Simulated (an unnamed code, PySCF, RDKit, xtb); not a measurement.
# BSiH5: a search for the lowest isomer

Only the formula BSiH5 is given. Aim: find the structure of lowest free energy at 298.15 K, then its properties.

Plan: many cheap relaxations first (GFN2-xTB), then density-functional screening, relaxation at PBE0-D3(BJ)/def2-SVP, vibrations and a final energy. The numbers are computed, not measured.

4 further runs of the same task are left out: 4 set aside as unsound or not needed.

## (1) Drawing up candidates

A program enumerates the bonding patterns with one Lewis structure each (two rings at most, one unusual centre or charged pair), with their diastereomers. O–O, O–halogen and N–halogen bonds and N–N–N chains are not drawn. That gives 2 candidates.

| label | SMILES | spin |
| --- | --- | --- |
| c066 | B[SiH3] | singlet |
| c563 | [BH3-][SiH2+] | singlet |

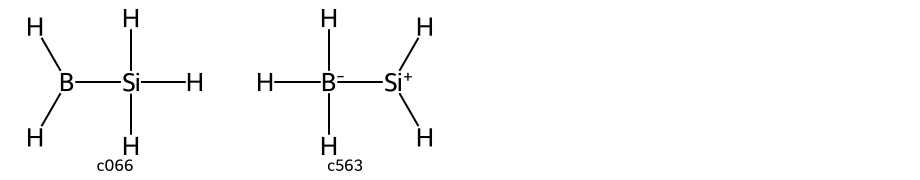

Structural formulas of the candidates.

Candidates are built by distance geometry, with a force field where one applies, in up to four conformers (letters a to d). 5 starts with atoms placed at random are added, to find patterns that the rules miss.

## (2) Cheap relaxation of all starts

All 7 starts are relaxed the same way. One of them, c563a (enumerated, embedded by distance geometry and UFF), in full:

Input file start.xyz:

```xyz
7
c563a
B     -1.105330    -0.897000    -0.384583
Si    -0.074532     0.471244     0.569134
H     -1.116205    -1.911823     0.242444
H     -0.596941    -1.086857    -1.444953
H     -2.241248    -0.546212    -0.526593
H      0.071901     1.814315     0.028587
H      0.566325     0.114199     1.851591
```

Launch:

```console
$ xtb start.xyz --gfn 2 --opt
```

Output, cut to the lines that bear on the results:

```text
* xtb version 6.7.1
[...]
          :  # basis functions                  19          :
[...]
          :  # electrons                        12          :
[...]
          :  Hamiltonian                  GFN2-xTB          :
[...]
          :  net charge                          0          :
          :  unpaired electrons                  0          :
[...]
   *** convergence criteria satisfied after 14 iterations ***
[...]
   *** GEOMETRY OPTIMIZATION CONVERGED AFTER 7 ITERATIONS ***
[...]
   *** convergence criteria satisfied after 3 iterations ***
[...]
         ::                     SUMMARY                     ::
         :::::::::::::::::::::::::::::::::::::::::::::::::::::
         :: total energy              -5.480519492620 Eh    ::
         :: gradient norm              0.000717203878 Eh/a0 ::
         :: HOMO-LUMO gap              2.627672806574 eV    ::
         ::.................................................::
         :: SCC energy                -5.533764230290 Eh    ::
         :: -> isotropic ES            0.042711349183 Eh    ::
         :: -> anisotropic ES          0.008442756919 Eh    ::
         :: -> anisotropic XC         -0.010975767167 Eh    ::
         :: -> dispersion             -0.003120410481 Eh    ::
         :: repulsion energy           0.053244737670 Eh    ::
         :: add. restraining           0.000000000000 Eh    ::
         :: total charge               0.000000000000 e     ::
         :::::::::::::::::::::::::::::::::::::::::::::::::::::
[...]
         6        2.0000           -0.3635646              -9.8931 (HOMO)
         7                         -0.2669994              -7.2654 (LUMO)
[...]
          | TOTAL ENERGY               -5.480519492620 Eh   |
          | GRADIENT NORM               0.000717203878 Eh/α |
          | HOMO-LUMO GAP               2.627672806574 eV   |
           -------------------------------------------------
[...]
```

## (3) The minima found

7 of the 7 relaxations converged; 2 ended on a minimum already found. 5 distinct structures remain:

| label | start | SMILES after | spin | energy (kcal/mol) | note |
| --- | --- | --- | --- | --- | --- |
| c510 | random and drawn | [BH3][SiH2] ‡ | singlet | 0.0 |  |
| c898 | random and drawn | B[SiH3] | singlet | 2.8 |  |
| c761 | random | [BH3].[SiH2] ‡ | singlet | 35.2 | H-bridged |
| c440 | random | [BH2][SiH].[H][H] ‡ | singlet | 56.6 | fell apart |
| c278 | random | [BH].[SiH4] ‡ | singlet | 94.7 | fell apart |

‡ marks the bonded skeleton alone, with all bonds drawn single: no Lewis structure was assigned that passes a check against the bond lengths.

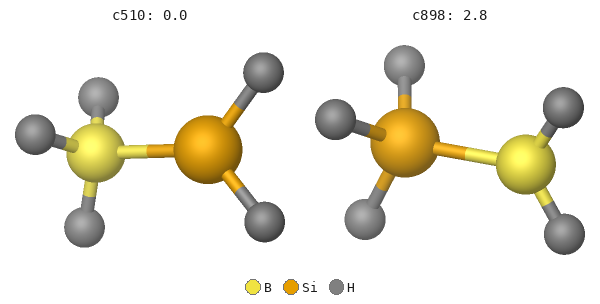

The 2 lowest minima that did not fall apart, with their GFN2-xTB energies in kcal/mol.

## (4) Second filter: single points

A choice of the minima (the low ones first, few conformers of a pattern, up to a cap) and the lowest that fell apart get a single point at r2SCAN-D4/def2-SVP on the tight-binding geometry, and one at HF/STO-3G for comparison. The lowest singlets are also tried as triplets at the same geometry (label ending in t). The first, c510:

Input file input.yaml:

```yaml
crystal:
  periodic: [false, false, false]
  atoms:
    - symbol: B
      position_ang: [1.187179, -0.264201, -1.080881]
    - symbol: Si
      position_ang: [-0.018435, 1.166074, -0.584437]
    - symbol: H
      position_ang: [0.984568, -1.219602, -0.380548]
    - symbol: H
      position_ang: [2.312788, 0.123109, -0.906019]
    - symbol: H
      position_ang: [-0.763197, 2.164586, -1.386611]
    - symbol: H
      position_ang: [-0.454496, 1.657496, 0.744003]
    - symbol: H
      position_ang: [1.028303, -0.546071, -2.238037]
basis:
  gaussian:
    orbitals: def2-SVP
hamiltonian:
  xc: {name: r2SCAN}
  dispersion: d4
scf:
  lower_state_search: "off"
```

Launch:

```console
$ dft run input.yaml --threads 1 --pin off --max-ram 2610MiB --events-out events.jsonl --progress --plain --runs-dir runs
```

Output, cut to the lines that bear on the results:

```text
Warning: RAYON_NUM_THREADS=1 ignored (pool sized by the plan → 1); use --threads N
Functional definition: r2SCAN
  name "r2SCAN"
[...]
640 factors; their error is unknown
[...]
mean field -8628.66208203 eV, -317.0974827974 hartree, gradient 2.6e-6 eV, S^2 0.000000; 0 other end points of the search recorded, 0 dependent functions left out
reference -8628.66209111 eV, -317.0974831310 hartree; 12, 12 occupied and 45, 45 virtual orbitals, 640 factors
Total energy: -8628.68366839 eV, -317.0982760815 hartree
Checks for a lower state left out: stability, starts, cluster_reference, orbital_swaps, neighbouring_geometries, increment
```

It took 2.3 s on 1 thread of Intel Xeon at 2.50GHz (Skylake/Cascade Lake), shared host.

Relative energies in kcal/mol, each column from its lowest structure that stays in one piece:

| label | SMILES | spin | GFN2-xTB | HF/STO-3G | r2SCAN-D4/def2-SVP |
| --- | --- | --- | --- | --- | --- |
| c898 | B[SiH3] | singlet | 2.8 | 0.0 | 0.0 |
| c510 | [BH3][SiH2] ‡ | singlet | 0.0 | 32.5 | 15.2 |
| c761 | [BH3].[SiH2] ‡ | singlet | 35.2 | 60.8 | 46.5 |
| c898t | B[SiH3] | triplet | – | – | 76.5 |
| c510t | [BH3][SiH2] ‡ | triplet | – | – | 78.7 |

‡ marks the bonded skeleton alone, with all bonds drawn single: no Lewis structure was assigned that passes a check against the bond lengths.

(Part 1 of 4 ends here.)
